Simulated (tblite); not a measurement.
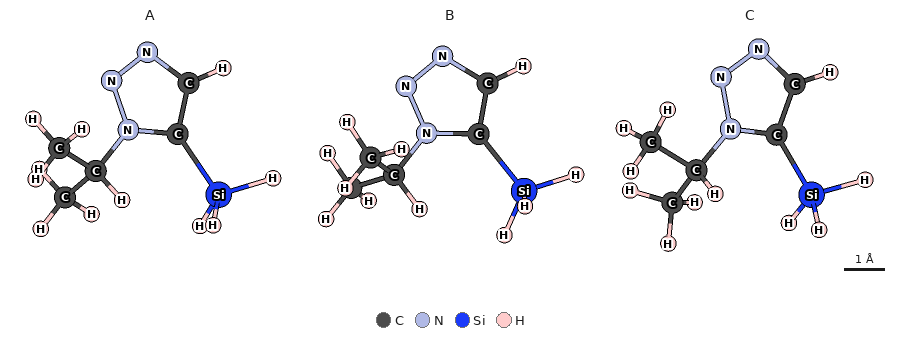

3 geometries from one relaxation of C₅H₁₁N₃Si, in shuffled order. A ball-and-stick model, seen from a free direction.

Level of theory: GFN2-xTB geometry optimisation, gas phase (tblite 0.8.0). 

Q: Put them in the order of the run, from the start to the converged end.

A: C, A, B. They are steps 0, 116, 162, at +15.9 kcal/mol, +0.43 kcal/mol relative to the last. The atom that moves furthest after the best rigid fit is an H atom (1.40 Å). Largest moves by element: H 1.40 Å, N 0.86 Å, C 0.71 Å, Si 0.67 Å. Some distances before and after: C–H 1.139 → 1.087 Å, C–Si 1.821 → 1.867 Å, C–H 1.117 → 1.086 Å, H–Si 1.481 → 1.458 Å. Among the angles between lasting bonds that change: C–C–Si 124.6° → 131.0°, H–Si–H 105.3° → 111.1°, C–C–C 105.6° → 111.5°. Among other motions, torsion angles change about C–N by about 55°, C–C by about 45°. After 162 geometry steps the energy has fallen by 15.9 kcal/mol.

Timing: the GFN2-xTB geometry optimisation behind this (20 atoms in its input) needed 2.2 s of wall time on one thread of Arm Neoverse N1, with a peak memory of 0.18 GiB. The host was shared with other jobs, which can slow a run.
